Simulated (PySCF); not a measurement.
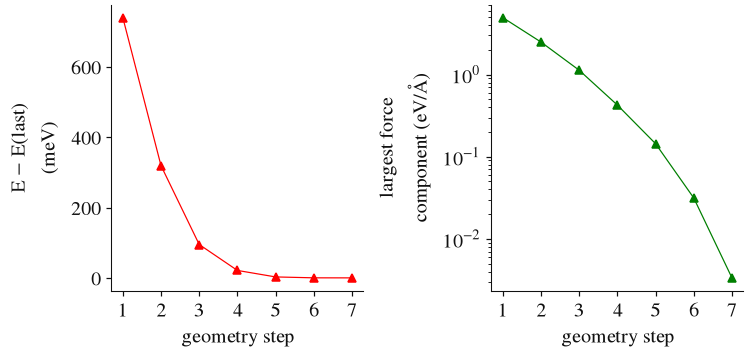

History of a geometry optimisation. The start has point group C2v, which is kept. A held symmetry can leave a saddle point.

- system: PdN2- molecule (charge −1), multiplicity 4
- method: UKS-based PBE, Pd def2-SVPD with ECP28, N def2-SVPD; non-relativistic Hamiltonian with scalar-relativistic core potentials; density fitting (PySCF 2.14.0)

> How did it end, and what did it gain?

The optimisation met its thresholds at geometry 7, counting the start as the first. The energy fell by about 740 meV from the first step to the last. The largest force component goes from about 4.9 eV/Å at the start to 3 × 10⁻³ eV/Å at the end.

Cost: the PySCF run behind this (3 atoms in its input) took 6.1 s on 4 threads (processor not recorded).
